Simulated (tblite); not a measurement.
**C3H3NO2: molecular dynamics**

System: C3H3NO2 (cyanomethyl formate), SMILES N#CCOC=O.
Method: GFN2-xTB Langevin dynamics, gas phase (tblite 0.8.0).

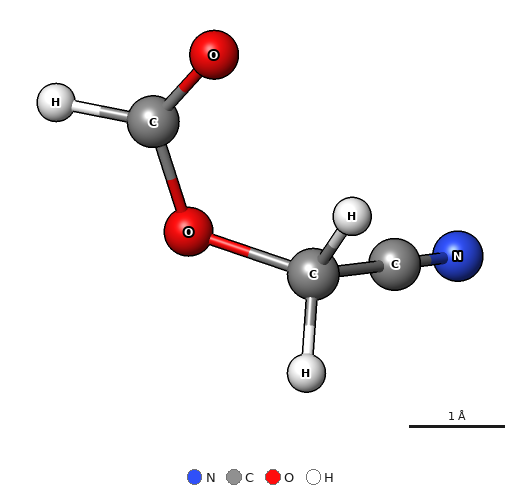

*The structure as given in the input (ball-and-stick view, seen at a tilt).*

Bond lengths as drawn: C–C 1.45 Å, C–H 1.10 Å, C–N 1.14 Å and C–O 1.19 to 1.43 Å.

## Input
```
{"job": {"dt": 1.5, "steps": 8000, "equilibration": 400, "friction": 0.005, "h_mass": 4.0, "temperature": 350, "xc": "GFN2-xTB", "basis": "xTB", "kind": "md"}, "charge": 0, "multiplicity": 1}
N      2.353020     1.509545    -0.258438
C      1.624685     0.635659    -0.167602
C      0.688371    -0.465162    -0.059704
O     -0.539617    -0.151038    -0.724525
C     -1.592936     0.103403     0.039383
O     -1.630077     0.078694     1.231180
H      0.486838    -0.666247     1.002487
H      1.109749    -1.352248    -0.544787
H     -2.445788     0.331368    -0.618712
```

The first line tells a small driver script what to run in tblite; the rest is the geometry in Å.

Hardware: 1 CPU thread, shared host.

Command:
```bash
OMP_NUM_THREADS=1 python <driver script> task.json out
```

## Output
```
t/fs     T/K   E - E0/eV
     0.0    247.1     0.0000
   525.0    298.9     0.3016
  1050.0    138.2     0.3169
  1575.0    231.4     0.3227
  2100.0    459.9     0.2612
  2625.0    328.8     0.2446
  3150.0    241.3     0.3187
  3675.0    356.6     0.2948
  4200.0    387.1     0.2180
  4725.0    257.4     0.4655
  5250.0    392.6     0.2496
  5775.0    353.2     0.2821
  6300.0    342.6     0.3782
  6825.0    363.9     0.2319
  7350.0    285.6     0.4592
  7875.0    606.0     0.2870
  8400.0    249.6     0.2351
  8925.0    567.5     0.3739
  9450.0    298.8     0.2826
  9975.0    395.0     0.4295
 10500.0    344.9     0.4657
 11025.0    192.4     0.4526
 11550.0    314.7     0.2387
 12075.0    592.7     0.2512
 12600.0    265.7     0.2158
```

## Trajectory as extended XYZ (Å, eV, eV/Å), 25 frames, from step=0 to step=8400
```
9
Properties=species:S:1:pos:R:3:forces:R:3 step=0 time_fs=0.0 energy=-515.67257 temperature=247.1
N     2.3530    1.5095   -0.2584    0.0000   0.0000   0.0010
C     1.6247    0.6357   -0.1676    0.0010   0.0010  -0.0010
C     0.6884   -0.4652   -0.0597    0.0020  -0.0030   0.0010
O    -0.5396   -0.1510   -0.7245   -0.0010  -0.0030   0.0000
C    -1.5929    0.1034    0.0394   -0.0010   0.0000   0.0000
O    -1.6301    0.0787    1.2312   -0.0010  -0.0010  -0.0020
H     0.4868   -0.6662    1.0025    0.0010   0.0010  -0.0020
H     1.1097   -1.3522   -0.5448    0.0000   0.0010   0.0020
H    -2.4458    0.3314   -0.6187    0.0000   0.0020   0.0020
9
Properties=species:S:1:pos:R:3:forces:R:3 step=350 time_fs=525.0 energy=-515.37096 temperature=298.9
N     0.7876    1.4588   -2.2713    0.5900  -1.3470   1.7290
C     0.9902    0.9033   -1.2722   -0.7160   1.9710  -2.3360
C     1.0497    0.4343    0.0774    1.5180  -0.4050  -0.3030
O    -0.2307   -0.0116    0.4354    0.4340  -0.5950  -1.0650
C    -0.7450    0.5446    1.4650    0.5160   2.1010   2.0200
O    -0.1928    1.3220    2.2141   -0.5520  -0.7200  -0.5130
H     1.5363    1.1994    0.7073   -0.7990   0.2040   0.1790
H     1.7468   -0.3903    0.1448    0.2800  -0.7480  -0.1070
H    -1.7713    0.2783    1.5200   -1.2700  -0.4610   0.3960
9
Properties=species:S:1:pos:R:3:forces:R:3 step=700 time_fs=1050.0 energy=-515.35565 temperature=138.2
N     0.4314   -0.4604   -2.7955   -0.1290  -0.3330   0.3400
C     0.5218   -0.3203   -1.6643    0.6710   0.9400   0.0400
C     0.7141    0.1162   -0.2789   -1.9810   0.2110  -0.4780
O    -0.6915    0.0418    0.2666    1.4440   0.7110  -0.5470
C    -0.9351   -0.3921    1.4882   -0.1840  -0.2050  -0.4900
O    -0.1554   -0.7056    2.3314   -0.1330   0.1020  -0.0560
H     1.2161    1.1153   -0.2328   -0.8760  -0.4630  -0.0210
H     1.2928   -0.5654    0.2769    0.8230  -1.0070   0.7220
H    -2.0513   -0.4691    1.5026    0.3650   0.0440   0.4900
9
Properties=species:S:1:pos:R:3:forces:R:3 step=1050 time_fs=1575.0 energy=-515.34985 temperature=231.4
N     1.2300   -0.3960   -2.6800    0.4780  -0.6360  -0.8720
C     1.0351   -0.0214   -1.6281   -0.9380   1.3590   0.7360
C     0.6056    0.6063   -0.3876    0.1590  -1.7330   0.9600
O    -0.4199   -0.3570    0.1671    1.1730   1.7620   0.3150
C    -0.6753   -0.3202    1.4682   -0.8950  -1.7900  -0.0190
O    -0.2307    0.3026    2.3802    0.1170   0.2230  -0.7900
H     0.1980    1.6164   -0.4634   -0.1080  -0.2240  -0.2800
H     1.5029    0.6243    0.2783   -0.6240   0.0190  -0.0360
H    -1.4398   -1.1897    1.6018    0.6380   1.0200  -0.0140
9
Properties=species:S:1:pos:R:3:forces:R:3 step=1400 time_fs=2100.0 energy=-515.41142 temperature=459.9
N    -0.0568    0.4076   -2.4297   -0.0610   0.3420   2.1290
C    -0.1652    0.6298   -1.2971   -0.4560  -0.2820  -2.4710
C    -0.3743    0.9461    0.0819   -0.8830   0.0960   0.7040
O    -1.7608    0.8896    0.6036    1.3710  -1.0490  -0.2730
C    -2.0163   -0.1780    1.3572    0.2460   0.0660  -0.4060
O    -1.3257   -1.1385    1.5071    0.0460   0.1600   0.0190
H    -0.1836    1.9639    0.3261    0.6560   1.2190  -0.3440
H     0.3371    0.3519    0.6532   -0.2540  -0.5210   0.3850
H    -2.9713   -0.0090    1.8329   -0.6660  -0.0290   0.2580
9
Properties=species:S:1:pos:R:3:forces:R:3 step=1750 time_fs=2625.0 energy=-515.42800 temperature=328.8
N    -0.6693    1.7449   -3.2695   -0.6330  -0.7880   1.6280
C    -0.9273    1.2411   -2.2635    0.5430  -0.2170   0.5960
C    -1.0846    0.5272   -0.9202   -0.3340  -0.3860  -1.4830
O    -2.4704    0.3193   -0.5687   -0.1680   0.1360   0.2920
C    -3.0108   -0.9045   -0.5883    0.4510  -0.5030  -1.1300
O    -2.4714   -1.8972   -1.0186   -0.5600   0.9950   0.7750
H    -0.5973    1.0406   -0.0806   -0.1530   0.2580  -0.4170
H    -0.6337   -0.4880   -1.0170   -0.0160   0.4210  -0.2020
H    -4.0894   -0.8524   -0.2630    0.8690   0.0830  -0.0580
9
Properties=species:S:1:pos:R:3:forces:R:3 step=2100 time_fs=3150.0 energy=-515.35392 temperature=241.3
N    -1.8448    2.6085   -2.3494   -0.2480   1.3180  -0.4790
C    -1.5052    1.5990   -1.9666   -0.0350  -0.1840   0.3890
C    -1.2127    0.2880   -1.4913   -0.5410  -0.9120  -1.1570
O    -1.9176   -0.0885   -0.3448    0.2640   0.1620   1.3350
C    -3.2048   -0.3425   -0.4676    1.0560   0.2340   4.3020
O    -3.9102   -0.2951   -1.3752   -1.7980   0.0000  -3.4430
H    -0.1531    0.1522   -1.3646    0.4180  -0.2450   0.2050
H    -1.6623   -0.3769   -2.2442    0.6190  -0.1450  -0.7120
H    -3.5729   -0.5089    0.5922    0.2630  -0.2270  -0.4400
9
Properties=species:S:1:pos:R:3:forces:R:3 step=2450 time_fs=3675.0 energy=-515.37782 temperature=356.6
N    -1.1679    1.7567   -3.1934    0.1150  -0.7200   0.3640
C    -1.3585    0.7270   -2.7251   -0.8370   0.3390  -0.0410
C    -1.7510   -0.5800   -2.1947   -0.7710  -0.2600  -0.7430
O    -1.9049   -0.5827   -0.7814   -0.7050   0.4470   0.4390
C    -2.7515   -1.4176   -0.1602    2.3360   0.3590   0.7320
O    -3.3546   -2.3130   -0.6199   -1.2790  -0.7840  -1.0370
H    -0.9145   -1.2300   -2.3987    0.4360  -0.6000  -0.3260
H    -2.6791   -0.9994   -2.7459    1.0860   0.7070   0.8000
H    -2.5305   -1.3351    0.9283   -0.3820   0.5120  -0.1890
9
Properties=species:S:1:pos:R:3:forces:R:3 step=2800 time_fs=4200.0 energy=-515.45459 temperature=387.1
N    -1.5551    0.4474   -5.2459   -0.3730  -0.0510   0.6320
C    -1.6545    0.2178   -4.1252    0.5090   0.1570  -2.0600
C    -1.5334   -0.1014   -2.7596   -0.2410  -1.6420   1.6130
O    -2.8184   -0.3249   -2.1263    0.3060   0.6160  -0.5400
C    -3.1901   -1.5128   -1.7171   -1.1050   0.4380   0.1120
O    -2.5819   -2.5310   -1.6932    0.0710  -0.0570  -0.0080
H    -1.1363    0.7576   -2.2403    0.5710   0.2060   0.2850
H    -0.9351   -1.0667   -2.6214   -0.3490   1.1040  -0.1610
H    -4.2640   -1.3015   -1.4109    0.6100  -0.7700   0.1270
9
Properties=species:S:1:pos:R:3:forces:R:3 step=3150 time_fs=4725.0 energy=-515.20706 temperature=257.4
N    -2.7883   -0.2000   -4.4855   -2.7590   0.7410  -2.7990
C    -1.9757   -0.3557   -3.7403    2.4900  -1.0330   3.4500
C    -0.9721   -0.6417   -2.7339    0.5940   0.6460   0.9690
O    -1.2643   -0.4164   -1.2945   -0.6160   0.3950  -1.0450
C    -2.4283   -0.8902   -0.8625   -0.2130  -1.7060   0.4730
O    -3.1000   -1.6636   -1.4990    0.0610   0.9010   0.4490
H    -0.1174   -0.0086   -2.9241    0.2900   0.8940   0.0430
H    -0.5137   -1.6039   -2.8652   -0.4480  -1.1190   0.0110
H    -2.6459   -0.7002    0.2652    0.6010   0.2790  -1.5520
9
Properties=species:S:1:pos:R:3:forces:R:3 step=3500 time_fs=5250.0 energy=-515.42299 temperature=392.6
N    -1.8711   -0.0453   -4.3744    0.3720   0.1210  -0.7930
C    -2.1356   -0.6057   -3.4219   -0.3860   0.2820   0.5390
C    -2.5904   -1.1063   -2.1713   -0.1340  -1.8690   2.2290
O    -2.9710   -0.0310   -1.2769   -0.0630  -0.0090  -0.0340
C    -3.6016   -0.3879   -0.1437   -0.1040   1.3280  -1.3590
O    -3.8200   -1.5040    0.1605   -0.1940  -1.1870   0.7130
H    -1.8327   -1.7724   -1.6117   -0.3710   0.9640  -0.8310
H    -3.4549   -1.8323   -2.2402    0.3660   0.7570  -0.3750
H    -4.0081    0.5312    0.3469    0.5130  -0.3860  -0.0880
9
Properties=species:S:1:pos:R:3:forces:R:3 step=3850 time_fs=5775.0 energy=-515.39043 temperature=353.2
N    -1.0581   -0.4895   -4.0810   -0.4360  -0.5200  -0.0200
C    -1.7082   -1.4285   -3.9697    0.9050   1.9470  -0.4850
C    -2.4471   -2.6196   -3.7314   -0.4860   0.7120   0.1630
O    -3.7552   -2.3236   -3.2408   -0.0370  -0.0350   0.7870
C    -3.9848   -2.4945   -1.9365   -1.1240   0.2270  -0.0430
O    -3.2424   -2.9922   -1.1455   -0.3650   0.3340  -0.1850
H    -1.7600   -3.0808   -3.0600   -0.0270  -1.2340   1.0940
H    -2.5785   -3.1584   -4.6302   -0.0800  -0.8100  -1.0710
H    -5.0783   -2.1030   -1.7232    1.6490  -0.6220  -0.2410
9
Properties=species:S:1:pos:R:3:forces:R:3 step=4200 time_fs=6300.0 energy=-515.29436 temperature=342.6
N    -1.1668   -1.4670   -4.5358    0.4220   0.6420  -1.0960
C    -1.6325   -2.2415   -3.8552   -0.4520  -1.5040   2.1110
C    -2.1116   -3.1506   -2.7788   -0.7220   0.0180  -0.4590
O    -3.4470   -2.7987   -2.3268   -0.2590  -1.6510   0.1410
C    -3.9086   -1.5815   -2.2184    0.5060   0.8550  -0.7780
O    -3.2817   -0.6119   -2.5642   -1.2040  -0.3160   0.7590
H    -1.4870   -3.0796   -1.8736    0.2780   0.0370  -0.4620
H    -2.2310   -4.2450   -3.0809    0.3440   1.3560   0.0700
H    -4.9849   -1.6943   -1.8419    1.0860   0.5620  -0.2850
9
Properties=species:S:1:pos:R:3:forces:R:3 step=4550 time_fs=6825.0 energy=-515.44072 temperature=363.9
N     0.0141   -3.3538   -4.5425    0.2460  -0.6870  -0.9150
C    -0.4063   -2.7518   -3.6809    0.0080   1.1540   1.5880
C    -0.8415   -1.9102   -2.5424    0.9480  -1.4130  -1.1760
O    -2.0829   -2.4395   -2.1347   -0.3130   0.2320   1.2860
C    -2.8615   -1.5153   -1.5608   -1.5470  -2.5690  -0.5380
O    -2.6833   -0.3638   -1.5636    0.6410   2.4790   0.3290
H    -1.0235   -0.9326   -2.9511    0.2080   0.8810  -0.0130
H    -0.0429   -1.9152   -1.7490   -0.7980   0.0070  -0.5020
H    -3.8215   -1.9846   -1.2123    0.6080  -0.0850  -0.0590
9
Properties=species:S:1:pos:R:3:forces:R:3 step=4900 time_fs=7350.0 energy=-515.21341 temperature=285.6
N     0.5610   -3.5570   -4.5593   -0.0960  -0.3960   0.4800
C    -0.0082   -3.1315   -3.6619   -0.3290   0.3420  -0.6950
C    -0.6539   -2.1988   -2.7441    0.9670   0.2910  -0.2060
O    -1.9407   -2.5850   -2.3017    0.0770  -0.7390   0.7770
C    -2.6477   -2.0266   -1.2994    1.2830   1.5960  -0.6480
O    -2.4645   -0.9459   -0.8033    0.0780  -1.0470  -0.2830
H    -0.7131   -1.3039   -3.3689   -0.2410   0.4750   0.0220
H     0.1771   -2.0069   -2.0162   -1.0760  -0.0580   0.3850
H    -3.4585   -2.6927   -1.0817   -0.6610  -0.4650   0.1690
9
Properties=species:S:1:pos:R:3:forces:R:3 step=5250 time_fs=7875.0 energy=-515.38560 temperature=606.0
N     0.0355   -4.0628   -3.1818   -1.5010   3.1500   0.9340
C    -0.4459   -3.0297   -2.9134    1.4010  -2.3310  -1.0130
C    -1.0589   -1.7177   -2.6481   -0.2220  -1.9600   1.4680
O    -2.4679   -1.9387   -2.6556   -0.4170  -0.2930  -0.2990
C    -3.2121   -1.3152   -1.7385    2.3400   1.5450   0.1390
O    -2.7300   -0.4494   -1.0284   -1.5970  -1.4750  -0.6300
H    -0.7600   -0.9905   -3.3462    0.3500   0.9140  -0.9650
H    -0.8118   -1.4189   -1.6139    0.2840   0.1790  -0.1740
H    -4.2018   -1.7171   -1.8912   -0.6360   0.2730   0.5410
9
Properties=species:S:1:pos:R:3:forces:R:3 step=5600 time_fs=8400.0 energy=-515.43746 temperature=249.6
N    -0.0245   -3.6805   -3.3858   -0.9230   2.3100   0.2950
C    -0.4690   -2.6243   -3.1983    0.3020  -1.4650  -0.0690
C    -1.0443   -1.3143   -2.8475   -0.3590  -0.5080   0.5890
O    -2.4830   -1.3882   -2.5752    0.9800  -0.3250   1.7080
C    -2.8251   -1.0726   -1.2872    1.6190   1.4010  -0.8670
O    -2.1074   -0.4886   -0.5055   -0.9600  -1.2300  -0.8650
H    -0.9851   -0.5979   -3.6535    0.4710   0.1610  -0.3390
H    -0.5078   -0.9627   -1.9169   -0.4860  -0.1010  -0.7390
H    -3.8776   -1.2547   -1.1893   -0.6440  -0.2450   0.2880
9
Properties=species:S:1:pos:R:3:forces:R:3 step=5950 time_fs=8925.0 energy=-515.29865 temperature=567.5
N    -0.3662   -3.6433   -2.4311    0.1650   0.3440  -0.0940
C    -0.3566   -2.5631   -2.8077   -0.4230  -0.0630  -0.3320
C    -0.4910   -1.1865   -3.2695   -1.3090   0.2890   2.5800
O    -1.9231   -0.7739   -3.2774    0.7140  -0.5580   0.0700
C    -2.3985   -0.2116   -2.1734   -0.9360   1.4080  -2.4160
O    -1.8199    0.0426   -1.1946    1.8220  -0.2410   2.6770
H    -0.1545   -1.0076   -4.2509    0.5550   0.1230  -0.9870
H    -0.0033   -0.5652   -2.4504   -0.2140  -0.3080  -0.9560
H    -3.3279    0.3703   -2.3671   -0.3740  -0.9950  -0.5430
9
Properties=species:S:1:pos:R:3:forces:R:3 step=6300 time_fs=9450.0 energy=-515.38998 temperature=298.8
N    -2.2071   -5.2001   -3.7274    0.9280   2.8780   0.4090
C    -1.8763   -4.0867   -3.6365   -0.5790  -1.5830  -0.1830
C    -1.5105   -2.6429   -3.7129   -0.0490  -1.4370  -1.3760
O    -2.7099   -1.8875   -3.6168   -0.4660  -1.0700   0.2760
C    -2.6565   -0.5996   -3.6915    0.4090   1.6420   0.6620
O    -1.6905    0.0936   -3.8116    0.7420  -0.1410  -0.3750
H    -1.1179   -2.5691   -4.7640   -0.0360   0.2300   0.5270
H    -0.7169   -2.3239   -3.0354   -0.2050  -0.0530   0.2460
H    -3.6077   -0.1081   -3.4751   -0.7430  -0.4660  -0.1870
9
Properties=species:S:1:pos:R:3:forces:R:3 step=6650 time_fs=9975.0 energy=-515.24310 temperature=395.0
N    -4.9696   -2.5537   -3.7815    3.7580   2.2090  -0.6830
C    -3.9497   -1.9721   -3.9065   -4.0410  -2.1670   0.8430
C    -2.6851   -1.3312   -3.8771    1.6860   1.4460  -1.5210
O    -2.6099    0.0051   -4.6491   -0.6000  -1.2100   1.5250
C    -2.1762   -0.0308   -5.8685    0.1660  -1.0890  -1.4040
O    -1.8484   -1.0499   -6.4283    0.0350   0.9250  -0.0120
H    -1.8737   -2.0291   -4.2341   -0.7230   0.5610  -0.2400
H    -2.3472   -0.9750   -2.9222   -0.3460  -0.0270   0.8770
H    -2.1988    0.9844   -6.3686    0.0650  -0.6480   0.6140
9
Properties=species:S:1:pos:R:3:forces:R:3 step=7000 time_fs=10500.0 energy=-515.20687 temperature=344.9
N    -4.0738   -3.8634   -2.9312    0.0280   0.4350  -0.2950
C    -3.4243   -2.9905   -3.2840    1.1540   0.2850   0.3650
C    -2.4485   -1.9230   -3.6580   -2.4350  -0.2710   1.1280
O    -3.2369   -0.7575   -4.0093    0.1050  -0.6550  -1.4590
C    -3.3714   -0.6767   -5.3700    2.5990  -1.3980   0.7230
O    -2.6107   -1.2978   -6.0788   -1.2410   0.7100  -0.1100
H    -1.8146   -2.3109   -4.4007    0.4630  -0.3190  -1.7460
H    -1.7574   -1.6947   -2.8863    0.1470   0.4520   1.3730
H    -4.0955    0.0098   -5.7214   -0.8210   0.7590   0.0210
9
Properties=species:S:1:pos:R:3:forces:R:3 step=7350 time_fs=11025.0 energy=-515.22000 temperature=192.4
N    -2.9447   -3.8743   -2.1556    0.1600   0.4380  -0.5240
C    -2.7949   -2.9558   -2.8279   -0.8840  -1.1780   2.0000
C    -2.6141   -1.7930   -3.6122    1.5400   1.3660   0.7700
O    -3.6219   -0.8569   -3.7630   -2.2970  -0.3420  -0.2090
C    -4.6637   -1.1789   -4.5992    2.2910  -0.2130  -0.1430
O    -4.6735   -2.0871   -5.3751   -0.2820   0.3120   0.7180
H    -2.4148   -2.2477   -4.5393    0.9300  -0.1610  -1.8810
H    -1.8171   -1.1345   -3.1606   -0.0290  -0.9510  -0.5410
H    -5.2692   -0.3179   -4.5118   -1.4290   0.7280  -0.1890
9
Properties=species:S:1:pos:R:3:forces:R:3 step=7700 time_fs=11550.0 energy=-515.43387 temperature=314.7
N    -1.1725   -3.1525   -2.1785    0.1120  -0.4730   0.6030
C    -1.3232   -2.6069   -3.1622   -0.0320   1.0230  -0.9920
C    -1.5842   -1.8327   -4.3977    0.3410  -2.2030   0.5830
O    -2.9394   -1.4568   -4.3985   -0.4260   0.5180  -0.2230
C    -3.8012   -2.1263   -5.1263   -0.7910   0.9220  -0.3790
O    -3.6613   -3.1577   -5.6802    0.5410  -1.2430  -0.4160
H    -1.3049   -2.5709   -5.2295   -0.4150   1.1950   0.5450
H    -1.0785   -0.8867   -4.3736    0.7880   0.2250  -0.1980
H    -4.7037   -1.5042   -5.2787   -0.1170   0.0350   0.4770
9
Properties=species:S:1:pos:R:3:forces:R:3 step=8050 time_fs=12075.0 energy=-515.42133 temperature=592.7
N    -0.3332   -3.9841   -3.8028   -0.2020   1.1920  -0.2370
C    -0.7019   -2.9715   -4.2097    0.5930  -2.4420   0.4280
C    -1.2886   -1.8278   -4.7945   -0.4520   1.4280  -1.2060
O    -2.6395   -1.6429   -4.3538    0.4590   0.4800   0.2250
C    -3.5071   -2.5067   -4.7667   -1.7570  -2.2370   0.3170
O    -3.3573   -3.4349   -5.5265   -0.0210   1.2900   0.5640
H    -1.2748   -1.8714   -5.9340    0.1780  -0.0560   1.1300
H    -0.8104   -0.9275   -4.4088    0.3710   0.1860  -0.2550
H    -4.4650   -2.3855   -4.1239    0.8310   0.1600  -0.9670
9
Properties=species:S:1:pos:R:3:forces:R:3 step=8400 time_fs=12600.0 energy=-515.45675 temperature=265.7
N    -0.8640   -1.7782   -3.7458    0.8300  -0.0460   0.3930
C    -1.8432   -2.0220   -4.2647   -1.1910   0.0140  -0.4110
C    -3.1596   -2.1138   -4.9020    0.7540  -1.3390  -0.4160
O    -4.1125   -1.4300   -4.1280   -0.3130   1.8630  -0.6140
C    -4.7984   -2.0147   -3.1749    0.6400  -0.3960   0.2190
O    -4.6879   -3.1750   -2.9614   -0.4810  -1.2480   0.6460
H    -3.4154   -3.1828   -5.1518   -0.0010   0.6080   0.7070
H    -3.0454   -1.6391   -5.8778   -0.2690   0.4710  -0.0520
H    -5.3842   -1.3109   -2.5570    0.0310   0.0730  -0.4720
```

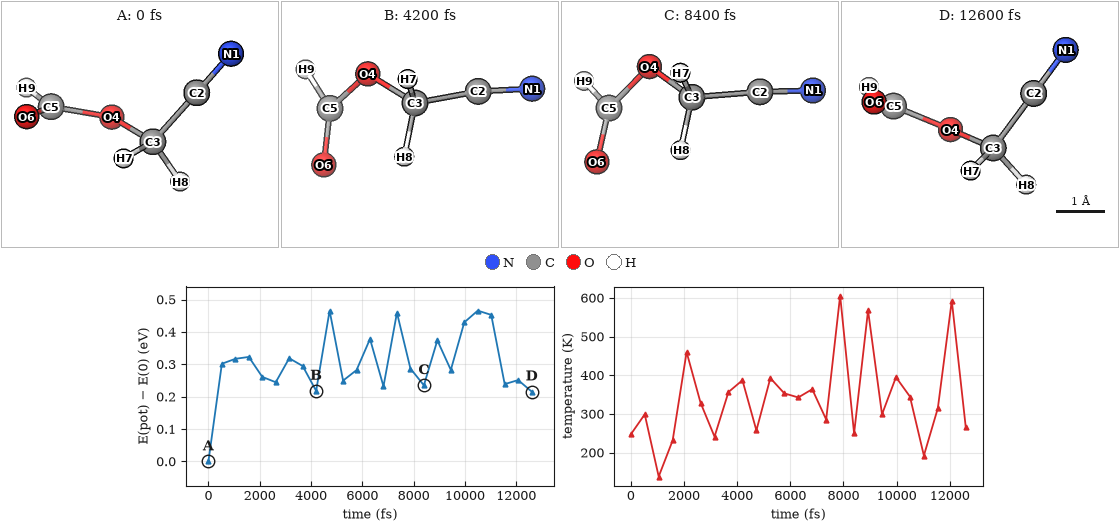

*Frames of the molecular dynamics (ball-and-stick, seen at a tilt) above the curves, on which the letters mark them.*

The trajectory kept here has 25 frames over 12600 fs. The temperature starts at 247 K, ranges from 138 to 606 K and averages 371 K over the second half. The potential energy ends 0.216 eV above its first value. After an unweighted best fit of the last frame on the first, the root-mean-square displacement is 0.19 Å, and H7 has moved furthest (0.33 Å).

## Key numbers

```json
{"quantity": "outcome", "value": "finished"}
{"quantity": "mean temperature over the second half", "value": "371 K"}
{"quantity": "trajectory", "value": "25 frames kept, 12600 fs"}
{"quantity": "wall time", "value": "31 s"}
{"quantity": "peak memory", "value": "0.37 GiB"}
```

Hardware: one thread of AMD EPYC 7B13. The machine was shared with other jobs.
